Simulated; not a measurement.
# What other settings do to the phonons of MgI2 monolayer (1T)

Wanted: the effect of changed and faulty phonon settings on MgI2 monolayer (1T).

Calculated with an electronic-structure code; DFT PBE, scalar-relativistic, plane waves, PAW; PAW set soft_1.

## 1. The structure

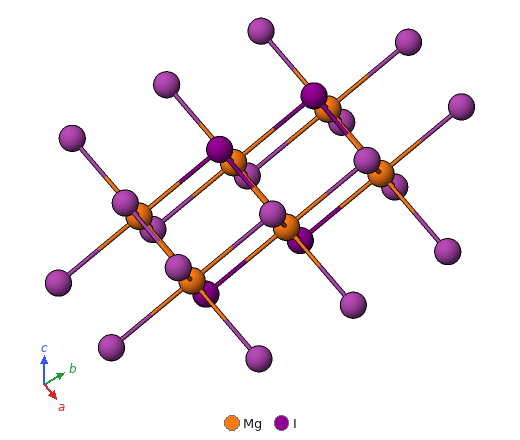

Start, viewed from a free direction; magnesium orange, iodine purple. 1×2×1 cells are drawn. Some periodic images of atoms are drawn too.

The cell holds 3 atoms: 1 Mg and 2 I. Its edges and angles: a = 4.206 Å, b = 4.206 Å, c = 30.400 Å, α = 90.0°, β = 90.0°, γ = 120.0°. It derives from MgI2. Vacuum lies along c.

## 2. Modes at Γ

The cell comes from relaxations at this level that are not shown. The zone centre comes first: it holds the modes that light can see, as far as symmetry allows. The response to a homogeneous field gives the Born charges and the dielectric tensor, and its change with displacement the Raman tensors.

input.yaml reads:

```yaml
crystal:
  lattice:
    - [4.2063595851, 0.0, 0.0]
    - [-2.1031797926, 3.6428142582, 0.0]
    - [0.0, 0.0, 30.4]
  atoms:
    - { symbol: Mg, position: [0.0, 0.0, 0.3289473684] }
    - { symbol: I, position: [0.3333333333, 0.6666666667, 0.3839872941] }
    - { symbol: I, position: [0.6666666667, 0.3333333333, 0.2739074427] }
  periodic: [true, true, false]
kpoints:
  mp_grid: { grid: [6, 6, 1] }
hamiltonian:
  xc: pbe
  pseudopotentials: { kind: paw, paw: { folder: soft_1 } }
scf:
  occupations: { method: fixed }
output:
  eigenvalues: true
phonons:
  method: dfpt
  dielectric: true
  raman: true
```

Command:

```
$ dft run input.yaml --threads 4 --pin off --max-ram 16384MiB --backend cpu --events-out ev --progress --plain --runs-dir out
```

Numbers of over 12 decimals in the logs are rounded to 6 here.

What it wrote:

```text
Warning: phonons.dielectric: true without phonons.rigid_motions: the static dielectric tensor ε⁰ will be withheld (ε∞, Z* and the rows of modes are given); for a crystal or a slab, whose only rigid motions are the translations, set phonons.rigid_motions: translations
Warning: crystal.symmetry: narrowed to the stabiliser of the run's FFT grids — unitary ops 12 → 6. A phonons.method: dfpt run fills in the rows of the dynamical matrix that it does not solve by its symmetry operations, which is exact only for operations that map its FFT grids onto themselves: filled in by any other, the frequencies could depend on the order in which like atoms are typed, or, by more than the grids' own error, on where the crystal sits among the grids' points. Excluded: 6 operations. The run can therefore solve more perturbations, solve them on more k-points, or both, and cost more. [rest of the remark cut]
Engine: dft, aarch64-unknown-linux-gnu
Pseudopotentials: kind: paw
Pseudopotential: Mg, paw, valence charge 10, recommended cutoff 420 eV (normal), soft_1/Mg.paw
Pseudopotential: I, paw, valence charge 17, recommended cutoff 420 eV (normal), soft_1/I.paw
Functional definition: PBE
  parameter kappa = 0.804
  parameter beta = 0.066725
  exchange = pbe_x(kappa = kappa, mu = beta*pi^2/3)
  correlation = pbe_c(beta = beta)
Crystal: 3 atoms, lattice volume = 465.819 Å³
Basis set: ecut = 420 eV, 8975 PW (Γ), exchange–correlation on 60×60×432 points (8 copies of the dense FFT grid, shifted against one another)
Bands: 27, of which v1, the nominal top of the filled ones, is band 22 counted from 1 (21 counted from 0)
Symmetry: 12 space group operations
k-points: 13 of 36 (irreducible under 2 space group operations, time reversal used)
Non-local potential: Mg, projectors of the file, l = 0: 3, l = 1: 2, l = 2: 1
Non-local potential: I, projectors of the file, l = 0: 2, l = 1: 2, l = 2: 2, l = 3: 1
PAW form: soft (Blöchl's): semilocal exchange-correlation on the pseudo side does not see the compensation charge
PAW one-centre angular grid: Mg, 110 points (default); XC on 64 Gauss nodes
PAW one-centre angular grid: I, 590 points (default); XC on 64 Gauss nodes
Initial density: superposition of atomic densities (neutral atoms: chi_scale 0, normalization atom)
Initial wavefunctions: pseudopotential atomic-orbital guess
Functional: x = pbe(κ = 0.804, μ = 0.219515), c = pbe(β = 0.066725)
iter 1 solved again at ethr=1.39e-3 eV; its pass at ethr=3.10e-3 eV (dr2=6.14e-1 eV) is discarded
SCF iter   1: F=—  HF=-16953.175263 eV  |F-HF|=—  |Δ(HF+E_count)|=         —  Δρ=7.91e-3  dr2=6.04e-1  ethr=1.39e-3  ⟨swp⟩=2.2  Hψ=2392  notcnv=0  defer=36
preconditioner: auto → Resta (q_TF=auto, 1.841 Å⁻¹)  ε∞=1.4  [insulator: Δε(μ)=4.020 eV  Ē_g=10.370 eV  n_scr=58 (ndim 8)  ℏωp=6.9 eV  f_vac=0.757  ε∞_Penn≈1.4  vacuum switching on, ρ_ref=7.8e-3 e/Å³]
SCF iter   2: F=—  HF=-16953.029960 eV  |F-HF|=—  |Δ(HF+E_count)|=   1.45e-1  Δρ=3.73e-3  dr2=8.09e-2  ethr=1.37e-3  ⟨swp⟩=4.1  Hψ=616  notcnv=0  defer=36
SCF iter   3: F=—  HF=-16953.026885 eV  |F-HF|=—  |Δ(HF+E_count)|=   3.08e-3  Δρ=1.54e-3  dr2=2.21e-2  ethr=1.84e-4  ⟨swp⟩=5.3  Hψ=792  notcnv=0  defer=39
SCF iter   4: F=—  HF=-16953.024337 eV  |F-HF|=—  |Δ(HF+E_count)|=   2.55e-3  Δρ=5.37e-4  dr2=1.32e-3  ethr=5.01e-5  ⟨swp⟩=5.7  Hψ=708  notcnv=0  defer=38
SCF iter   5: F=—  HF=-16953.024578 eV  |F-HF|=—  |Δ(HF+E_count)|=   2.41e-4  Δρ=1.12e-4  dr2=3.28e-5  ethr=3.00e-6  ⟨swp⟩=3.7  Hψ=547  notcnv=0  defer=38
SCF iter   6: F=—  HF=-16953.024600 eV  |F-HF|=—  |Δ(HF+E_count)|=   2.25e-5  Δρ=2.04e-5  dr2=3.47e-6  ethr=7.44e-8  ⟨swp⟩=3.1  Hψ=540  notcnv=0  defer=38
SCF iter   7: F=—  HF=-16953.024531 eV  |F-HF|=—  |Δ(HF+E_count)|=   6.99e-5  Δρ=2.97e-6  dr2=3.73e-8  ethr=7.89e-9  ⟨swp⟩=3.8  Hψ=708  notcnv=0  defer=37
SCF iter   8: F=—  HF=-16953.024531 eV  |F-HF|=—  |Δ(HF+E_count)|=   4.42e-8  Δρ=3.44e-7  dr2=8.31e-10  ethr=8.47e-11  ⟨swp⟩=3.4  Hψ=637  notcnv=0  defer=37
SCF iter   9: F=-16953.024531 eV  HF=-16953.024531 eV  |F-HF|=2.91e-11  |Δ(HF+E_count)|=   1.22e-9  Δρ=3.36e-8  dr2=4.42e-12  ethr=1.00e-12  ⟨swp⟩=34.3  Hψ=4090  notcnv=0
SCF 1 converged in 9 iterations: F = -16953.024531 eV  dr2 = 4.42e-12
  greatest PAW one-centre occupation: 1.000 electrons in one spin orbital (limit 2), on the Mg atom at site 0 (counted from 0), in its partial waves of l = 0
DFPT response loops at Γ: preconditioner auto → none (the input reference at scf.mixing.eps_inf says where Resta's filter doesn't serve); β = 0.50; Broyden in place of MSR1
── the response to a field inside a basis, on 14×14×2 k-points: an SCF that follows is theirs, and a resumed run solves both again ──
Bands: 23, of which v1, the nominal top of the filled ones, is band 22 counted from 1 (21 counted from 0)
k-points: 105 of 392 (irreducible under 2 space group operations, time reversal used)
Initial density: handed on by an earlier stage of this run
Initial wavefunctions: pseudopotential atomic-orbital guess (no wavefunctions were taken with the density)
Eigensolver: Dense (105 Hₖ)
SCF iter   1: F=—  HF=-16953.005274 eV  |F-HF|=—  |Δ(HF+E_count)|=         —  Δρ=5.17e-5  dr2=5.24e-6  ethr=1.00e-1
preconditioner: auto → Resta (q_TF=auto, 1.841 Å⁻¹)  ε∞=1.7  [insulator: Δε(μ)=3.679 eV  Ē_g=8.179 eV  n_scr=58 (ndim 8)  ℏωp=6.9 eV  f_vac=0.760  ε∞_Penn≈1.7  vacuum switching on, ρ_ref=4.9e-3 e/Å³]
SCF iter   2: F=—  HF=-16953.005282 eV  |F-HF|=—  |Δ(HF+E_count)|=   8.37e-6  Δρ=2.62e-5  dr2=1.20e-6  ethr=1.19e-8
SCF iter   3: F=—  HF=-16953.005285 eV  |F-HF|=—  |Δ(HF+E_count)|=   3.21e-6  Δρ=5.61e-6  dr2=3.27e-7  ethr=2.73e-9
SCF iter   4: F=—  HF=-16953.005285 eV  |F-HF|=—  |Δ(HF+E_count)|=   2.65e-8  Δρ=1.26e-6  dr2=4.94e-9  ethr=7.43e-10
SCF iter   5: F=—  HF=-16953.005286 eV  |F-HF|=—  |Δ(HF+E_count)|=   1.37e-8  Δρ=1.57e-7  dr2=1.68e-10  ethr=1.12e-11
SCF iter   6: F=-16953.005286 eV  HF=-16953.005286 eV  |F-HF|=3.27e-11  |Δ(HF+E_count)|=  8.73e-11  Δρ=4.75e-8  dr2=6.74e-12  ethr=1.00e-12
SCF 1 converged in 6 iterations: F = -16953.005286 eV  dr2 = 6.74e-12
DFPT response loops at Γ: mixed as the last ones told, above
DFPT response loops at Γ: mixed as the last ones told, above
SCF converged after 9 iterations
Free energy (F): -16953.024531 eV
Harris-Foulkes:  -16953.024531 eV  (|F-HF|=2.91e-11)
Internal energy: -16953.024531 eV  (E = F + TS)
E sigma→0 (E₀):  -16953.024531 eV
Fermi energy:    -6.470459 eV
--- Per-component energies (eV) ---
  E_band       = -1617.274186
  E_kinetic    = 388.383347
  E_local      = -72432.347049  (includes V_loc(G=0)·N_el)
  E_nonlocal   = 426.672427
  E_hartree    = 35480.408840
  E_xc         = -242.153675
  E_vxc        = -256.038118  (∫ρ·V_xc dr)
  E_paw        = -9870.546319  (= ΣΔE_a)
  E_vpaw       = -704.757514  (= ΣTr[D̂ρ^β])
  E_aug_tail   = -0.005102  (compensation charges beyond the density's cutoff)
  E_ewald      = 29296.563001
  E_smearing   = -0.000000  (= −TS)
  E_closure    = 0.000000  (closes the sum)
  Σ components = -16953.024531   (vs F -16953.024531, Δ=0.00e0)
--- Band table (eV; the first three rows and the last of 13) ---
  k-point 0: bands = [... 18 lower, -6.7389, -6.7389, -6.4705, -6.4705, -2.4810, -1.5637 (-1.5637°), -0.3939 (-0.3994°), -0.3358, ... 1 higher]
  k-point 1: bands = [... 18 lower, -7.1918, -7.0170, -6.9119, -6.5428, -1.8488, -0.9821 (-0.9822°), -0.3129 (-0.3136°), -0.2861, ... 1 higher]
  k-point 2: bands = [... 18 lower, -7.8503, -7.4194, -6.9598, -6.7633, -2.3948, -0.9374, -0.3761 (-0.3761°), 0.5103, ... 1 higher]
  k-point 12: bands = [... 18 lower, -8.1770, -7.7647, -7.2572, -6.9491, -2.1796, -0.3379, 0.0331, 0.2676, ... 1 higher]
  ° read free of the cell's end (the report's vacuum.weakly_bound_levels)
--- Phonons (Γ-DFPT): 6 representative perturbations + reference, on 13 of 36 k-points (Σ response iterations 27) ---
  ASR residual: 1.198e-5 → 0.000e0 eV/Å²; symmetrization residual: 9.625e-6 eV/Å²
  The last average, over the group as it would stand without the narrowing to the FFT grids, took up to 7.156e-6 eV/Å² of the zone centre's force constants
  ASR residual per site (eV/Å²): 1.20e-5 6.50e-6 9.09e-6
  Γ frequencies (cm⁻¹): 0.00 0.00 0.00 58.49 58.49 100.75 160.56 160.56 277.49
  ε∞ (high-frequency dielectric tensor):
        1.761940    -0.000000     0.000000
       -0.000000     1.761940    -0.000000
        0.000000    -0.000000     1.170534
  α∞ (the layer's polarisability for a field applied outside it; Å, Gaussian; ε∞ is over the cell's 30.400 Å):
        1.843250    -0.000000     0.000000
       -0.000000     1.843250    -0.000000
        0.000000    -0.000000     0.412549
  ε⁰ (static dielectric tensor): not given — the deck does not say what the cell's rigid motions are, and on a molecule in a box or a wire the rigid rotations would enter the sum over the modes at Γ. For a crystal or a slab, whose only rigid motions are the translations, set phonons.rigid_motions: translations.
  Born effective charges Z* (e; rows j = field, columns β = displacement):
    site 0:
         2.52932   -0.00000    0.00000
        -0.00000    2.52932   -0.00000
         0.00000   -0.00000    0.41233
    site 1:
        -1.26466    0.00000   -0.00000
         0.00000   -1.26466    0.00000
        -0.00000    0.00000   -0.20617
    site 2:
        -1.26466    0.00000   -0.00000
         0.00000   -1.26466    0.00000
        -0.00000    0.00000   -0.20617
  Z* charge neutrality: 2.123e-3 e pre-enforcement
  solved inside a basis spanned on kpoints, on 14×14×2 k-points: ε∞ is read to err by 4.7e-3, Z* by 1.9e-2 e (field_mesh: kpoints solves on kpoints); Z* is corrected for what the basis lacks
  Raman tensors (in the event stream and the table raman_tensors.tsv): an entry may err by 1.3e-1 Å², one of the second-order susceptibility by 6.2e-21 pm/V (basis, points and sum rule); their sum over the sites missed zero by 2.220e-16 Å² ahead of its enforcement
  optical modes at Γ without the LO–TO term, one row a degenerate level:
      ω (cm⁻¹)  modes    IR ((D/Å)²/amu)  static Raman (Å⁴/amu)  depolarisation
         58.49      2             0.0000                 0.1920           0.750
        100.75      1             0.0000                 8.6784           0.065
        160.56      2            13.3082                 0.0000               —
        277.49      1             0.1768                 0.0000               —
```

It took 16 min on 4 threads of Arm Neoverse V1, shared host; peak memory 4.1 GiB; 61 min of CPU time.

The column dr2 measures how far the density is from self-consistency, as an energy; F and HF (Harris–Foulkes) agree once it is small.

Numbers from this step:

```yaml
gap_on_the_k_mesh: 3.657 eV
sum_rule_residual_before_enforcement: 1.20e-5 eV/Å²
miss_of_the_charge_sum_rule: 0.002123 e
estimated_error_of_the_dielectric_tensor: 0.004691
estimated_error_of_the_born_charges: 0.01891 e
point_group: -3m
area_per_atom: 5.108 Å²
highest_optical_mode_at_the_zone_centre_no_lo_to_term: 277.5 cm⁻¹
lowest_optical_zone_centre_mode: 58.49 cm⁻¹
largest_born_charge_third_of_the_trace: 1.824 e
```

Without the LO-TO term. Patterns of degenerate modes are one choice out of their space. The modes at Γ (shares of kinetic energy by element, %):

```
mode  frequency (cm⁻¹)  symmetry  Mg %  I %
   1               0.0  acoustic     9   91
   2               0.0  acoustic     9   91
   3               0.0  acoustic     9   91
   4              58.5        Eg     0  100
   5              58.5        Eg     0  100
   6             100.8       A1g     0  100
   7             160.6        Eu    91    9
   8             160.6        Eu    91    9
   9             277.5       A2u    91    9
```

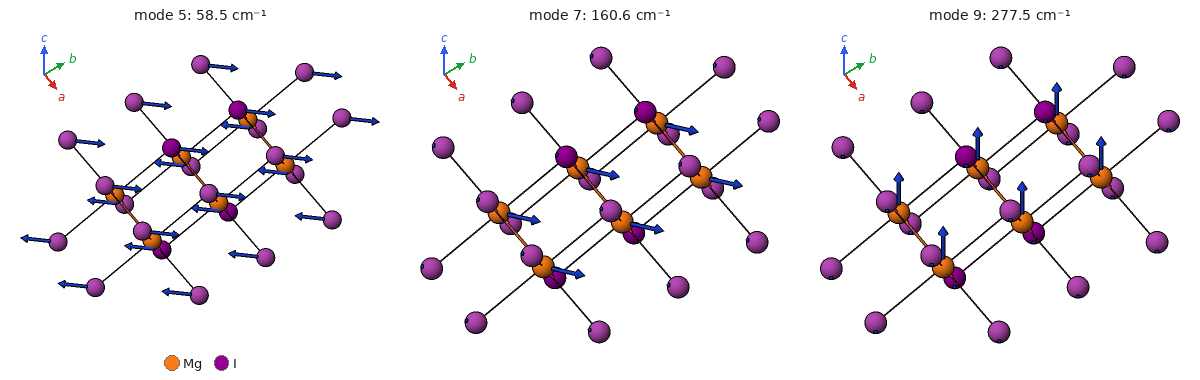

Displacement patterns of modes 5, 7 and 9 at Γ; arrows are exaggerated. 1×2×1 cells are drawn. Some periodic images of atoms are drawn too.

Before it was imposed, the acoustic sum rule was missed by 1.2e-5 eV/Å² and the charge sum rule by 0.0021 e. Small misses are needed for a sound result but don't prove that mesh and cutoff are converged. The lowest optical mode is real, 58.5 cm⁻¹.

## 3. Phonons on a q mesh

Stability and thermal properties need the whole zone. Linear response on a 3×3×1 q mesh gives force constants as far as a supercell of that size would, and the tensors from the zone-centre run are typed in so that the long-range dipole term is interpolated apart.

input.yaml, the sections that differ from step 2:

```yaml
phonons:
  method: dfpt
  qmesh: [3, 3, 1]
  temperatures: { t_max: 1000, t_step: 50 }
  qpath:
    path:
      - [0.0, 0.0, 0.0]
      - [0.5, 0.0, 0.0]
      - [0.33333333, 0.33333333, 0.0]
      - [0.0, 0.0, 0.0]
    npoints: 10
  isolated: true
  non_analytic_term:
    high_frequency_dielectric_tensor: [[1.7619, 0.0, 0.0], [0.0, 1.7619, 0.0], [0.0, 0.0, 1.1705]]
    born_effective_charges:
      - { species: Mg, tensor: [[2.5293, 0.0, 0.0], [0.0, 2.5293, 0.0], [0.0, 0.0, 0.4123]] }
      - { species: I, tensor: [[-1.2647, 0.0, 0.0], [0.0, -1.2647, 0.0], [0.0, 0.0, -0.2062]] }
      - { species: I, tensor: [[-1.2647, 0.0, 0.0], [0.0, -1.2647, 0.0], [0.0, 0.0, -0.2062]] }
    source: "zone-centre run at this cell"
# crystal, kpoints, hamiltonian, scf, output: as in step 2
```

What it wrote:

```text
Warning: phonons: the dynamical matrix that this run interpolates holds no multipole term above the dipole-dipole one, and a site of this crystal is no centre of inversion, so its interpolated transverse optical and acoustic branches and sound speeds can stay off near Gamma, and the density of states and the thermodynamics with them. What a run solves at a wave vector of phonons.qpoints, Gamma apart, where the deck admits one, is free of this, and under fd what a larger phonons.supercell samples
[...]
Crystal: 3 atoms, lattice volume = 465.819 Å³
Basis set: ecut = 420 eV, 8975 PW (Γ), exchange–correlation on 60×60×432 points (8 copies of the dense FFT grid, shifted against one another)
Bands: 27, of which v1, the nominal top of the filled ones, is band 22 counted from 1 (21 counted from 0)
Symmetry: 12 space group operations
k-points: 7 of 36 (irreducible under 6 space group operations, time reversal used)
[...]
SCF iter  10: F=-16953.024531 eV  HF=-16953.024531 eV  |F-HF|=7.28e-12  |Δ(HF+E_count)|=  1.24e-10  Δρ=1.69e-8  dr2=9.48e-13  ethr=1.00e-12  ⟨swp⟩=34.7  Hψ=1997  notcnv=0
SCF 1 converged in 10 iterations: F = -16953.024531 eV  dr2 = 9.48e-13
[...]
NSCF: frozen V_eff on 7 k-points
[...]
DFPT response loops at q = (0, 0, 0) (fractional): preconditioner auto → none (the input reference at scf.mixing.eps_inf says where Resta's filter doesn't serve); β = 0.50; Broyden in place of MSR1
[...]
SCF converged after 10 iterations
Free energy (F): -16953.024531 eV
[...]
Internal energy: -16953.024531 eV  (E = F + TS)
E sigma→0 (E₀):  -16953.024531 eV
Fermi energy:    -6.470460 eV
[...]
--- Band table (eV; the first three rows and the last of 7) ---
  k-point 0: bands = [... 18 lower, -6.7389, -6.7389, -6.4705, -6.4705, -2.4810, -1.5637 (-1.5637°), -0.3939 (-0.3994°), -0.3358, ... 1 higher]
  k-point 1: bands = [... 18 lower, -7.1918, -7.0170, -6.9119, -6.5428, -1.8488, -0.9821 (-0.9822°), -0.3129 (-0.3136°), -0.2861, ... 1 higher]
  k-point 2: bands = [... 18 lower, -7.8503, -7.4194, -6.9598, -6.7633, -2.3948, -0.9374, -0.3761 (-0.3761°), 0.5103, ... 1 higher]
  k-point 6: bands = [... 18 lower, -8.7687, -8.2644, -7.1454, -7.1454, -2.0213, 0.0596, 0.0596, 1.4726, ... 1 higher]
  ° read free of the cell's end (the report's vacuum.weakly_bound_levels)
--- Phonons (Γ-DFPT): 6 representative perturbations + reference (Σ response iterations 25) ---
  ASR residual: 6.632e-5 → 0.000e0 eV/Å²; symmetrization residual: 2.910e-5 eV/Å²
[...]
ASR residual per site (eV/Å²): 6.63e-5 1.65e-5 2.26e-5
  Γ frequencies (cm⁻¹): 0.00 0.00 0.00 58.49 58.49 100.75 160.56 160.56 277.49
--- Phonons (arbitrary-q DFPT): 3 irreducible q on the 3×3×1 mesh ---
  q = [0.0000, 0.0000, 0.0000] (star 1, of the zone-centre solve; hermiticity 9.27e-6, symmetrization 1.13e-10, taken by the last average 2.17e-6): -0.00 -0.00 0.00 58.49 58.49 100.75 160.56 160.56 277.49
  q = [0.0000, 0.3333, 0.0000] (star 6, 9 solved perturbations on 21 of 36 k-point pairs; hermiticity 4.00e-6, symmetrization 4.26e-10, taken by the last average 2.95e-6): 38.66 46.69 62.68 70.36 89.79 97.14 159.73 174.50 243.62
  q = [0.3333, 0.3333, 0.0000] (star 2, 6 solved perturbations in 93 linear systems a pass and spin channel, the states on 21 of 36 k-point pairs; hermiticity 6.13e-6, symmetrization 4.26e-7, taken by the last average 4.09e-6): 61.20 66.30 66.30 85.76 85.76 93.81 153.74 198.74 198.74
  sum rule: each row above includes the acoustic sum rule's correction from the zone centre's row sums; it moved no ω² by more than (0.86 cm⁻¹)²
  mesh force constants: q→R imaginary residual 0.00e0; ASR residual 6.632e-5 → 0.000e0 eV/Å²; symmetrization residual 1.776e-15 eV/Å²
  interpolated dispersion: 31 rows × 9 modes
  density of states and harmonic sums: on the 18×18×1 q-mesh, interpolated from the force constants of a 3×3×1 supercell (with the dipole–dipole term of supplied tensors)
  largest difference from the sums on the solved wave vectors: F 9.00e-2 eV, S 1.13e-4 and C_V 2.31e-5 eV/K
  zero-point energy: 0.060796 eV/cell   skipped modes (ω ≤ 0): 6, of them read as no rigid motion or as one in doubt: 3 (5.556e-2 modes/cell left out, lowest -6.35 cm⁻¹)   left out of the sums: 7.20e-3 of the cell's modes: C_V's classical limit lies that fraction below 3 k_B per atom; for a crystal, a wire or a layer, F and S can be off by more, and a phonons.interpolated_qmesh denser along its periods is the remedy for the sampling
```

The job ended after 2.5 min (4 threads; peak memory 1.5 GiB).

Numbers from this step:

| Property | Result |
| --- | --- |
| sum-rule residual before enforcement | 6.63e-5 eV/Å² |
| lowest frequency on the path | -6.119 cm⁻¹ |
| highest frequency on the path or at a solved wavevector | 277.5 cm⁻¹ |
| lowest mode on the q mesh (acoustic modes at Γ apart) | 38.66 cm⁻¹ |

Frequencies (cm⁻¹) solved at each irreducible wavevector; negative means imaginary. Frequencies by wavevector, by row:

```
q in reciprocal lattice units  star  mode 1  mode 2  mode 3  mode 4  mode 5  mode 6  mode 7  mode 8  mode 9
                        0 0 0     1       0       0       0    58.5    58.5   100.8   160.6   160.6   277.5
                   0 0.3333 0     6    38.7    46.7    62.7    70.4    89.8    97.1   159.7   174.5   243.6
              0.3333 0.3333 0     2    61.2    66.3    66.3    85.8    85.8    93.8   153.7   198.7   198.7
```

Symmetry leaves 3 wavevectors to solve. The lowest mode among them, the acoustic zeros apart, lies at q = (0, 0.333, 0) and is real, 38.7 cm⁻¹. Between them the interpolated path dips to 6i cm⁻¹.

(Continued in part 2 of 2.)

[Logs are printed without paths, hosts, clocks, repeated set-up lines and the standing remarks that a program may print on its own settings, such as how far it seeks lower states.]

[Hosts, paths, dates, database ids (printed as entryN), source tags and the programs' standing remarks are cut or masked in the printed files.]
